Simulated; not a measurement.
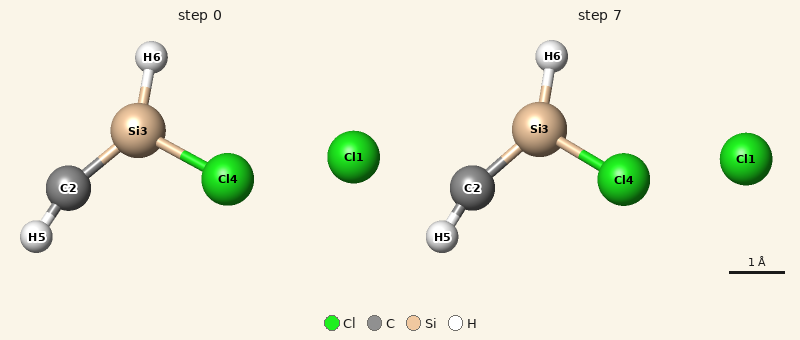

The structure of CH2Cl2Si before (left) and after (right) a relaxation, at one scale.

Style: ball-and-stick. Shown at a tilt.



The calculation used RKS PBE0-D4/def2-TZVP.

The input:
```yaml
crystal:
  periodic: [false, false, false]
  atoms:
    - {symbol: Cl, position_ang: [-4.569631, 0.594335, -0.288375]}
    - {symbol: C, position_ang: [0.957423, -0.134274, 0.061969]}
    - {symbol: Si, position_ang: [-0.411024, 0.178933, 0.960895]}
    - {symbol: Cl, position_ang: [-2.123903, 0.237091, -0.294852]}
    - {symbol: H, position_ang: [1.578290, -0.258483, -0.830656]}
    - {symbol: H, position_ang: [-0.672382, 0.309005, 2.413188]}
basis:
  gaussian: {orbitals: def2-TZVP}
hamiltonian: {xc: pbe0, dispersion: d4}
relax: {f_tol: 0.005, max_steps: 200}
```

Command:
```bash
dft run in.yaml --threads 2 --pin off --events-out ev --progress --plain --max-ram 4352MiB
```

Question: Summarise the run.

Answer: Cl1 moves most after the best rigid fit: 0.15 Å. Largest moves by element: Cl 0.15 Å, H 0.11 Å, C 0.09 Å, Si 0.05 Å. Some distances before and after: Cl1–Cl4 2.472 → 2.388 Å, Si3–Cl4 2.125 → 2.076 Å, C2–Si3 1.667 → 1.641 Å, C2–H5 1.094 → 1.075 Å. Bond angles that change, for instance: C2–Si3–Cl4 110.4° → 105.5°, C2–Si3–H6 133.6° → 136.2°, Cl4–Si3–H6 115.8° → 118.3°. The energy falls by 1.42 kcal/mol in 7 geometry steps. Largest force component: 0.54 eV/Å at the start, 0.004 eV/Å at the end.

Run time: the PBE0-D4/def2-TZVP run behind this (6 atoms in its input) took 29 s of wall time on 2 threads of Intel Xeon Platinum 8259CL. The host was shared, and the program was a development build.
